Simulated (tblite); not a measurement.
## Geometry relaxation, with input and output: C$_{4}$H$_{4}$ClFO$_{3}$

C$_{4}$H$_{4}$ClFO$_{3}$, computed with GFN2-xTB geometry optimisation, dihedral held, gas phase (tblite 0.8.0).

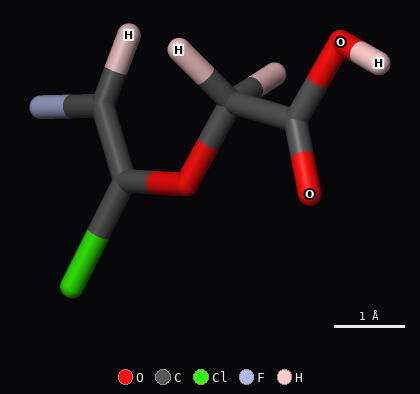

Figure 1. The structure as given in the input (stick view, seen at a tilt). Bond lengths as drawn: C–C 1.33 to 1.51 Å, C–Cl 1.74 Å, C–F 1.35 Å, C–H 1.09 to 1.11 Å, C–O 1.22 to 1.41 Å and H–O 0.97 Å.

### The input
```
{"job": {"kind": "relax", "xc": "GFN2-xTB", "basis": "xTB"}, "charge": 0, "multiplicity": 1}
O      2.650400     0.683300    -0.575500
C      1.942900     0.244600     0.313900
O      2.518100    -0.083100     1.514800
C      0.454200    -0.019800     0.300200
O     -0.093400     0.320500    -0.948700
C     -1.445700     0.143200    -1.150100
Cl    -2.041400     0.595700    -2.723100
C     -2.328800    -0.326400    -0.266500
F     -3.641100    -0.479100    -0.536200
H      3.453000     0.137400     1.389900
H      0.308000    -1.098900     0.494800
H     -0.000500     0.584200     1.096800
H     -2.124100    -0.649200     0.749200
```

The first line tells a small driver script what to run in tblite; the rest is the geometry in Å.

Run on 1 CPU thread, shared host.

Run as:
```bash
OMP_NUM_THREADS=1 python <driver script> task.json out
```

### The program's output
```
step      E/eV     max force
  0    -872.00518    2.035
  1    -872.05208    2.440
  2    -872.09728    0.680
  3    -872.11315    0.493
  4    -872.14548    0.507
  5    -872.15603    0.467
  6    -872.16466    0.211
  7    -872.17034    0.163
  8    -872.17292    0.148
  9    -872.17435    0.094
 10    -872.17510    0.068
 11    -872.17542    0.049
 12    -872.17563    0.048
 13    -872.17584    0.046
 14    -872.17603    0.041
 15    -872.17620    0.035
 16    -872.17633    0.033
 17    -872.17646    0.029
 18    -872.17659    0.035
 19    -872.17669    0.026
 20    -872.17674    0.025
 21    -872.17677    0.026
 22    -872.17680    0.027
 23    -872.17683    0.026
 24    -872.17685    0.027
 25    -872.17687    0.026
 26    -872.17688    0.025
 27    -872.17689    0.026
```

### Trajectory as extended XYZ (Å, eV, eV/Å), 17 of the 28 frames kept, from step=0 to step=27
```
13
Properties=species:S:1:pos:R:3:forces:R:3 step=0 energy=-872.00518
O     2.6504    0.6833   -0.5755   -1.4970  -0.6450   1.1450
C     1.9429    0.2446    0.3139    1.9030   0.4760  -0.5420
O     2.5181   -0.0831    1.5148   -0.7860   0.2920  -1.1110
C     0.4542   -0.0198    0.3002   -0.1410  -0.2230  -0.0420
O    -0.0934    0.3205   -0.9487   -0.9530   0.0840  -0.6510
C    -1.4457    0.1432   -1.1501    0.1700   0.0160   0.1140
Cl   -2.0414    0.5957   -2.7231    0.6040  -0.0400   0.3930
C    -2.3288   -0.3264   -0.2665    0.0970  -0.1810   0.4780
F    -3.6411   -0.4791   -0.5362    0.3100   0.1390  -0.1930
H     3.4530    0.1374    1.3899    0.1930  -0.0980   0.3340
H     0.3080   -1.0989    0.4948   -0.0050   0.2380   0.1590
H    -0.0005    0.5842    1.0968   -0.0040  -0.1440   0.0990
H    -2.1241   -0.6492    0.7492    0.1090   0.0860  -0.1830
13
Properties=species:S:1:pos:R:3:forces:R:3 step=2 energy=-872.09728
O     2.6319    0.6796   -0.5725   -0.2950   0.0220  -0.1570
C     1.9646    0.2450    0.3195   -0.2310   0.1410  -0.6240
O     2.5038   -0.0760    1.4905    0.1730   0.0140   0.1220
C     0.4524   -0.0234    0.2978   -0.0430   0.1130  -0.2070
O    -0.1137    0.3221   -0.9628    0.0030   0.0000   0.0250
C    -1.4455    0.1418   -1.1453   -0.2360  -0.0790   0.1630
Cl   -2.0257    0.5952   -2.7133    0.4320   0.0010   0.1900
C    -2.3247   -0.3287   -0.2575    0.0680  -0.0330   0.0480
F    -3.6335   -0.4761   -0.5416    0.1600   0.0940  -0.1430
H     3.4552    0.1337    1.4001   -0.1410  -0.1590   0.3440
H     0.3077   -1.0933    0.4989   -0.0480   0.0590   0.0960
H    -0.0003    0.5801    1.0988    0.0110  -0.1440  -0.0190
H    -2.1207   -0.6475    0.7467    0.1490  -0.0300   0.1620
13
Properties=species:S:1:pos:R:3:forces:R:3 step=3 energy=-872.11315
O     2.6281    0.6812   -0.5780   -0.3340  -0.0150  -0.0970
C     1.9601    0.2455    0.3137    0.0140   0.1510  -0.4690
O     2.5054   -0.0750    1.4900   -0.1390   0.0050  -0.0350
C     0.4517   -0.0219    0.2944   -0.0680   0.0450  -0.1320
O    -0.1155    0.3222   -0.9637   -0.0370  -0.0100   0.0340
C    -1.4494    0.1400   -1.1421    0.0720   0.0330   0.0030
Cl   -2.0175    0.5953   -2.7093    0.3690   0.0150   0.1210
C    -2.3230   -0.3289   -0.2561   -0.0990  -0.1300   0.2370
F    -3.6303   -0.4746   -0.5444    0.1120   0.0750  -0.1130
H     3.4530    0.1309    1.4066    0.0190  -0.1040   0.2790
H     0.3070   -1.0919    0.5008   -0.0410   0.0700   0.0680
H    -0.0001    0.5774    1.0987    0.0080  -0.1130  -0.0220
H    -2.1180   -0.6478    0.7490    0.1240  -0.0220   0.1290
13
Properties=species:S:1:pos:R:3:forces:R:3 step=5 energy=-872.15603
O     2.5992    0.6898   -0.6123   -0.0820   0.0230  -0.1530
C     1.9491    0.2508    0.2854    0.1180   0.0840  -0.0290
O     2.4917   -0.0690    1.4732   -0.1740   0.0180  -0.1800
C     0.4454   -0.0179    0.2783    0.0330  -0.0830   0.1740
O    -0.1260    0.3224   -0.9677    0.1450  -0.0240   0.1410
C    -1.4562    0.1339   -1.1272    0.4350   0.1350  -0.1010
Cl   -1.9669    0.5980   -2.6910    0.0380   0.0680  -0.1980
C    -2.3188   -0.3344   -0.2378   -0.1810  -0.1300   0.1970
F    -3.6161   -0.4666   -0.5610   -0.1010  -0.0320   0.0790
H     3.4487    0.1149    1.4458   -0.1530  -0.0450   0.0510
H     0.3022   -1.0816    0.5107   -0.0260  -0.0480  -0.0600
H     0.0010    0.5626    1.0972   -0.0300   0.0720  -0.0130
H    -2.1018   -0.6506    0.7658   -0.0240  -0.0370   0.0920
13
Properties=species:S:1:pos:R:3:forces:R:3 step=7 energy=-872.17034
O     2.5840    0.6949   -0.6351    0.0300   0.0470  -0.1270
C     1.9491    0.2574    0.2717   -0.0930  -0.0170   0.0210
O     2.4783   -0.0659    1.4583    0.0130   0.0000  -0.0070
C     0.4458   -0.0203    0.2820    0.0870  -0.0020   0.0960
O    -0.1185    0.3216   -0.9610    0.0360  -0.0150   0.0420
C    -1.4453    0.1333   -1.1197    0.0060   0.0270  -0.0160
Cl   -1.9451    0.6034   -2.6947    0.0400   0.0030  -0.0130
C    -2.3181   -0.3373   -0.2293    0.0670   0.0070  -0.0660
F    -3.6169   -0.4663   -0.5626    0.0720  -0.0230   0.1440
H     3.4374    0.1061    1.4638   -0.1360  -0.0160  -0.0210
H     0.2989   -1.0815    0.5111    0.0060  -0.1150  -0.0280
H    -0.0006    0.5615    1.0964   -0.0240   0.0950   0.0510
H    -2.0974   -0.6544    0.7785   -0.1040   0.0080  -0.0760
13
Properties=species:S:1:pos:R:3:forces:R:3 step=8 energy=-872.17292
O     2.5813    0.6962   -0.6409   -0.0080   0.0140  -0.0350
C     1.9489    0.2591    0.2689   -0.0660  -0.0140  -0.0250
O     2.4749   -0.0655    1.4552    0.0080  -0.0050   0.0220
C     0.4478   -0.0213    0.2858    0.0000   0.0040   0.0260
O    -0.1150    0.3211   -0.9580   -0.0170  -0.0120   0.0100
C    -1.4419    0.1337   -1.1190   -0.0500   0.0180  -0.0190
Cl   -1.9412    0.6049   -2.6969    0.0600  -0.0140   0.0460
C    -2.3167   -0.3371   -0.2292    0.0880   0.0130  -0.0730
F    -3.6165   -0.4674   -0.5591    0.0900  -0.0100   0.1170
H     3.4323    0.1044    1.4659   -0.0510   0.0000  -0.0230
H     0.2984   -1.0845    0.5101    0.0250  -0.0640  -0.0050
H    -0.0015    0.5640    1.0973    0.0020   0.0550   0.0470
H    -2.0993   -0.6551    0.7794   -0.0810   0.0170  -0.0890
13
Properties=species:S:1:pos:R:3:forces:R:3 step=10 energy=-872.17510
O     2.5776    0.6974   -0.6464   -0.0450  -0.0200   0.0430
C     1.9469    0.2601    0.2654   -0.0170  -0.0100  -0.0130
O     2.4712   -0.0654    1.4527   -0.0130  -0.0010   0.0020
C     0.4479   -0.0223    0.2897   -0.0640  -0.0030  -0.0230
O    -0.1131    0.3201   -0.9552   -0.0130   0.0000  -0.0110
C    -1.4396    0.1343   -1.1201   -0.0040   0.0260  -0.0170
Cl   -1.9348    0.6060   -2.6968    0.0440  -0.0030   0.0070
C    -2.3127   -0.3359   -0.2309    0.0230  -0.0180  -0.0170
F    -3.6126   -0.4692   -0.5516    0.0070   0.0020   0.0370
H     3.4270    0.1031    1.4668    0.0240   0.0130  -0.0230
H     0.2994   -1.0887    0.5092    0.0280   0.0170   0.0170
H    -0.0018    0.5678    1.0999    0.0270  -0.0100   0.0150
H    -2.1038   -0.6551    0.7768    0.0040   0.0070  -0.0150
13
Properties=species:S:1:pos:R:3:forces:R:3 step=12 energy=-872.17563
O     2.5748    0.6971   -0.6463   -0.0240  -0.0080   0.0060
C     1.9445    0.2593    0.2649   -0.0160  -0.0090   0.0230
O     2.4701   -0.0654    1.4522   -0.0020  -0.0020   0.0000
C     0.4452   -0.0225    0.2894    0.0010  -0.0010   0.0030
O    -0.1135    0.3199   -0.9554    0.0090   0.0050  -0.0050
C    -1.4393    0.1348   -1.1215    0.0050   0.0210   0.0020
Cl   -1.9309    0.6066   -2.6965    0.0190   0.0100  -0.0430
C    -2.3109   -0.3353   -0.2317   -0.0100  -0.0290  -0.0010
F    -3.6111   -0.4700   -0.5482   -0.0260   0.0070   0.0070
H     3.4265    0.1035    1.4657   -0.0030   0.0100  -0.0270
H     0.3010   -1.0890    0.5101    0.0030   0.0100   0.0140
H    -0.0005    0.5682    1.1014    0.0070  -0.0140   0.0060
H    -2.1044   -0.6548    0.7753    0.0370   0.0010   0.0170
13
Properties=species:S:1:pos:R:3:forces:R:3 step=14 energy=-872.17603
O     2.5707    0.6961   -0.6457    0.0010   0.0060  -0.0240
C     1.9414    0.2581    0.2659    0.0020   0.0030   0.0180
O     2.4693   -0.0656    1.4522    0.0090  -0.0050   0.0100
C     0.4431   -0.0227    0.2895    0.0340  -0.0020   0.0220
O    -0.1131    0.3200   -0.9558   -0.0040  -0.0020   0.0140
C    -1.4390    0.1353   -1.1229   -0.0170   0.0140   0.0100
Cl   -1.9264    0.6084   -2.6992    0.0090   0.0030  -0.0290
C    -2.3102   -0.3351   -0.2322   -0.0060  -0.0260  -0.0080
F    -3.6115   -0.4712   -0.5450   -0.0070   0.0130  -0.0010
H     3.4259    0.1045    1.4625   -0.0170   0.0050  -0.0220
H     0.3024   -1.0886    0.5118   -0.0220  -0.0130   0.0070
H     0.0010    0.5674    1.1032   -0.0200  -0.0030   0.0040
H    -2.1019   -0.6544    0.7751    0.0370   0.0080  -0.0010
13
Properties=species:S:1:pos:R:3:forces:R:3 step=15 energy=-872.17620
O     2.5686    0.6957   -0.6458    0.0090   0.0060  -0.0180
C     1.9402    0.2578    0.2666    0.0110   0.0070   0.0020
O     2.4690   -0.0659    1.4524    0.0100  -0.0030   0.0080
C     0.4428   -0.0229    0.2901    0.0190  -0.0040   0.0210
O    -0.1130    0.3199   -0.9556   -0.0140  -0.0070   0.0220
C    -1.4391    0.1355   -1.1235   -0.0200   0.0140   0.0080
Cl   -1.9241    0.6095   -2.7012    0.0090  -0.0050  -0.0060
C    -2.3102   -0.3350   -0.2324    0.0020  -0.0230  -0.0140
F    -3.6119   -0.4717   -0.5436    0.0040   0.0150   0.0000
H     3.4252    0.1052    1.4605   -0.0070   0.0040  -0.0150
H     0.3026   -1.0887    0.5128   -0.0260  -0.0160   0.0040
H     0.0012    0.5670    1.1040   -0.0260   0.0000   0.0030
H    -2.0999   -0.6541    0.7750    0.0300   0.0110  -0.0140
13
Properties=species:S:1:pos:R:3:forces:R:3 step=17 energy=-872.17646
O     2.5658    0.6952   -0.6465    0.0090   0.0000   0.0080
C     1.9392    0.2576    0.2675    0.0070   0.0040  -0.0190
O     2.4690   -0.0663    1.4527    0.0070   0.0070  -0.0120
C     0.4427   -0.0236    0.2921   -0.0260  -0.0090   0.0080
O    -0.1135    0.3193   -0.9539   -0.0110  -0.0050   0.0170
C    -1.4397    0.1357   -1.1245   -0.0040   0.0190   0.0020
Cl   -1.9201    0.6114   -2.7041    0.0090  -0.0150   0.0220
C    -2.3103   -0.3349   -0.2329    0.0100  -0.0200  -0.0190
F    -3.6123   -0.4725   -0.5417    0.0050   0.0130   0.0040
H     3.4243    0.1065    1.4566    0.0210   0.0030   0.0020
H     0.3014   -1.0896    0.5146   -0.0190  -0.0080   0.0040
H     0.0001    0.5664    1.1056   -0.0210  -0.0010   0.0040
H    -2.0950   -0.6529    0.7740    0.0120   0.0110  -0.0220
13
Properties=species:S:1:pos:R:3:forces:R:3 step=19 energy=-872.17669
O     2.5643    0.6951   -0.6470   -0.0050  -0.0020   0.0110
C     1.9384    0.2575    0.2676   -0.0090  -0.0060  -0.0070
O     2.4697   -0.0660    1.4522    0.0090   0.0100  -0.0170
C     0.4413   -0.0247    0.2944   -0.0240  -0.0040  -0.0010
O    -0.1146    0.3184   -0.9515    0.0130   0.0050  -0.0050
C    -1.4403    0.1360   -1.1255    0.0140   0.0210   0.0050
Cl   -1.9162    0.6125   -2.7051    0.0010  -0.0110   0.0080
C    -2.3102   -0.3345   -0.2340    0.0060  -0.0220  -0.0130
F    -3.6122   -0.4730   -0.5403   -0.0080   0.0100   0.0060
H     3.4249    0.1078    1.4533    0.0240   0.0010   0.0080
H     0.2988   -1.0910    0.5165   -0.0080   0.0010   0.0050
H    -0.0025    0.5656    1.1072   -0.0090  -0.0040   0.0050
H    -2.0898   -0.6513    0.7718   -0.0040   0.0020  -0.0050
13
Properties=species:S:1:pos:R:3:forces:R:3 step=20 energy=-872.17674
O     2.5639    0.6950   -0.6470   -0.0110  -0.0010   0.0010
C     1.9380    0.2573    0.2675   -0.0080  -0.0060   0.0030
O     2.4703   -0.0657    1.4517    0.0100   0.0060  -0.0080
C     0.4404   -0.0251    0.2950   -0.0060  -0.0010   0.0000
O    -0.1147    0.3182   -0.9510    0.0150   0.0070  -0.0090
C    -1.4402    0.1362   -1.1257    0.0110   0.0200   0.0070
Cl   -1.9151    0.6127   -2.7050   -0.0030  -0.0080  -0.0030
C    -2.3102   -0.3343   -0.2345    0.0040  -0.0230  -0.0100
F    -3.6122   -0.4732   -0.5399   -0.0080   0.0110   0.0050
H     3.4256    0.1081    1.4527    0.0150   0.0000   0.0050
H     0.2979   -1.0914    0.5171   -0.0060   0.0020   0.0040
H    -0.0035    0.5653    1.1078   -0.0060  -0.0050   0.0040
H    -2.0885   -0.6508    0.7709   -0.0080  -0.0010   0.0020
13
Properties=species:S:1:pos:R:3:forces:R:3 step=22 energy=-872.17680
O     2.5628    0.6949   -0.6470   -0.0150   0.0000  -0.0100
C     1.9373    0.2569    0.2675    0.0030   0.0000   0.0080
O     2.4712   -0.0652    1.4511    0.0080  -0.0020   0.0080
C     0.4395   -0.0255    0.2955    0.0110   0.0020   0.0030
O    -0.1140    0.3183   -0.9510    0.0040   0.0020  -0.0010
C    -1.4395    0.1364   -1.1259   -0.0030   0.0180   0.0060
Cl   -1.9146    0.6128   -2.7050   -0.0030  -0.0060  -0.0090
C    -2.3100   -0.3342   -0.2350    0.0080  -0.0240  -0.0080
F    -3.6124   -0.4733   -0.5396    0.0030   0.0140   0.0010
H     3.4269    0.1084    1.4524    0.0020   0.0010  -0.0030
H     0.2968   -1.0916    0.5178   -0.0060   0.0010   0.0010
H    -0.0046    0.5649    1.1084   -0.0040  -0.0040  -0.0010
H    -2.0879   -0.6505    0.7704   -0.0080  -0.0020   0.0030
13
Properties=species:S:1:pos:R:3:forces:R:3 step=24 energy=-872.17685
O     2.5604    0.6948   -0.6478   -0.0090  -0.0020  -0.0050
C     1.9369    0.2565    0.2681    0.0070   0.0050   0.0020
O     2.4728   -0.0648    1.4510    0.0020  -0.0040   0.0090
C     0.4392   -0.0258    0.2963    0.0040  -0.0010   0.0040
O    -0.1129    0.3184   -0.9510   -0.0090  -0.0040   0.0090
C    -1.4386    0.1366   -1.1262   -0.0100   0.0170   0.0040
Cl   -1.9142    0.6131   -2.7055    0.0020  -0.0080  -0.0020
C    -2.3095   -0.3339   -0.2355    0.0110  -0.0240  -0.0070
F    -3.6122   -0.4733   -0.5394    0.0100   0.0170  -0.0030
H     3.4285    0.1089    1.4517   -0.0010   0.0020  -0.0070
H     0.2951   -1.0918    0.5186   -0.0020   0.0000  -0.0020
H    -0.0060    0.5641    1.1090    0.0000   0.0000  -0.0030
H    -2.0880   -0.6505    0.7700   -0.0060  -0.0010   0.0010
13
Properties=species:S:1:pos:R:3:forces:R:3 step=25 energy=-872.17687
O     2.5592    0.6947   -0.6482   -0.0030  -0.0020   0.0010
C     1.9369    0.2565    0.2685    0.0020   0.0030  -0.0010
O     2.4735   -0.0647    1.4511   -0.0010  -0.0020   0.0020
C     0.4392   -0.0259    0.2968   -0.0020  -0.0020   0.0030
O    -0.1127    0.3184   -0.9508   -0.0070  -0.0030   0.0090
C    -1.4383    0.1367   -1.1264   -0.0070   0.0170   0.0060
Cl   -1.9140    0.6133   -2.7057    0.0030  -0.0080   0.0000
C    -2.3092   -0.3339   -0.2357    0.0090  -0.0240  -0.0060
F    -3.6118   -0.4732   -0.5396    0.0070   0.0160  -0.0050
H     3.4291    0.1091    1.4513    0.0000   0.0020  -0.0070
H     0.2944   -1.0918    0.5190    0.0010  -0.0010  -0.0020
H    -0.0066    0.5638    1.1091    0.0020   0.0030  -0.0020
H    -2.0880   -0.6505    0.7699   -0.0040  -0.0010   0.0020
13
Properties=species:S:1:pos:R:3:forces:R:3 step=27 energy=-872.17689
O     2.5582    0.6946   -0.6486    0.0020  -0.0010   0.0030
C     1.9368    0.2565    0.2688   -0.0050  -0.0020  -0.0010
O     2.4741   -0.0647    1.4513   -0.0010   0.0020  -0.0050
C     0.4391   -0.0261    0.2973   -0.0050  -0.0010   0.0020
O    -0.1128    0.3181   -0.9503    0.0020   0.0010   0.0010
C    -1.4383    0.1367   -1.1265    0.0000   0.0170   0.0090
Cl   -1.9137    0.6134   -2.7057    0.0040  -0.0080   0.0000
C    -2.3089   -0.3338   -0.2356    0.0030  -0.0250  -0.0070
F    -3.6112   -0.4729   -0.5402   -0.0040   0.0140  -0.0040
H     3.4296    0.1094    1.4506    0.0010   0.0020  -0.0050
H     0.2939   -1.0919    0.5191    0.0030  -0.0030   0.0000
H    -0.0070    0.5637    1.1092    0.0010   0.0040   0.0030
H    -2.0883   -0.6506    0.7699   -0.0020  -0.0010   0.0030
```

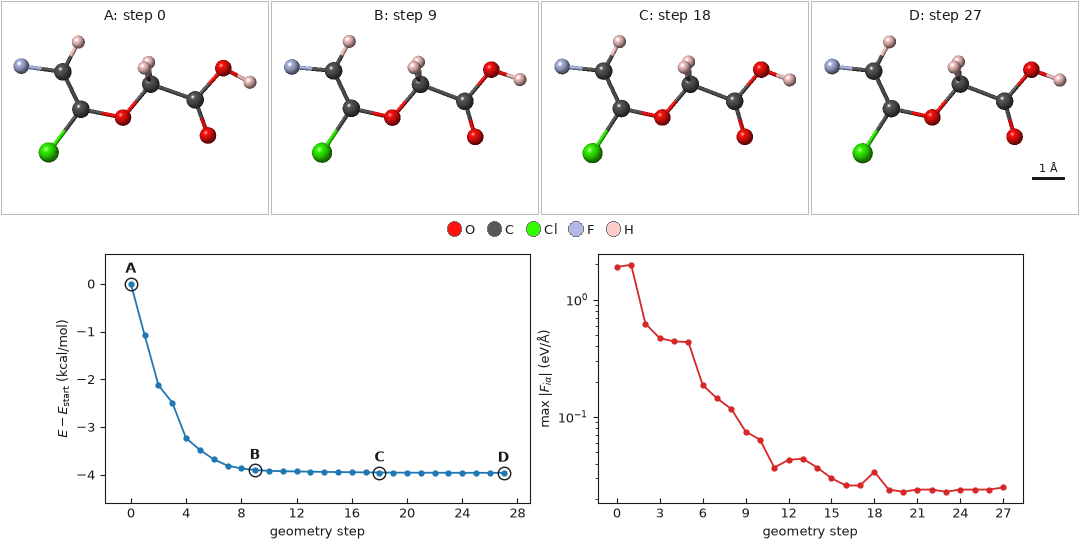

Figure 2. Frames of the relaxation (ball-and-stick view, seen at a tilt) above the curves, on which the letters mark them (steps are counted from 0).

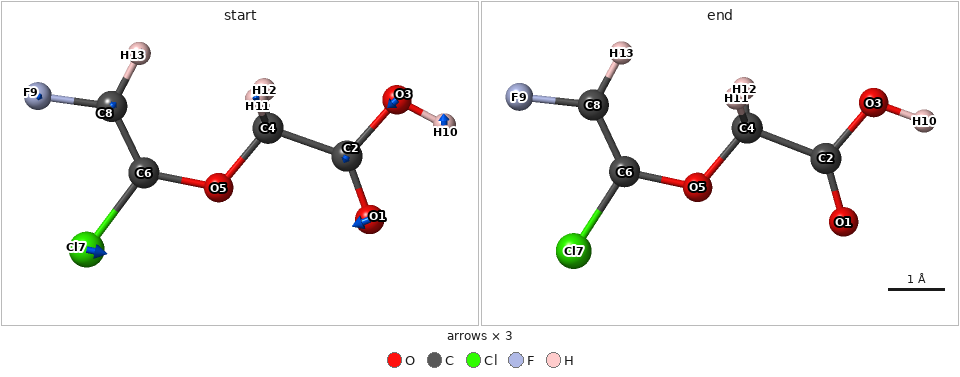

Figure 3. Before (left) and after (right) the relaxation, at one scale (ball-and-stick view, seen at a tilt). The blue arrows give the displacements, magnified 3 times. Cl7 moves most after the best rigid fit: 0.13 Å. Largest moves by element: Cl 0.13 Å, O 0.12 Å, H 0.07 Å, C 0.05 Å, F 0.03 Å. Among the contacts that change: C2–O3 1.371 → 1.338 Å, O5–C6 1.379 → 1.349 Å, O1–C2 1.218 → 1.192 Å, C6–Cl7 1.742 → 1.717 Å. Among the angles that change: C2–O3–H10 103.7° → 110.6°, O1–C2–O3 118.8° → 124.0°, O5–C6–Cl7 115.7° → 110.8°. After 27 geometry steps the energy has fallen by 3.96 kcal/mol. Largest force component: 1.9 eV/Å at the start, 0.025 eV/Å at the end. (Atoms are counted from 1 in the order of the input.)

### Results in brief

```csv
quantity,value
outcome,converged
total energy,−872.1769 eV
peak memory,0.18 GiB
```

Timing: the GFN2-xTB geometry optimisation behind this (13 atoms in its input) took 0.41 s (wall time) on one thread of AMD EPYC 7B13. The machine was shared, so the time is rough.
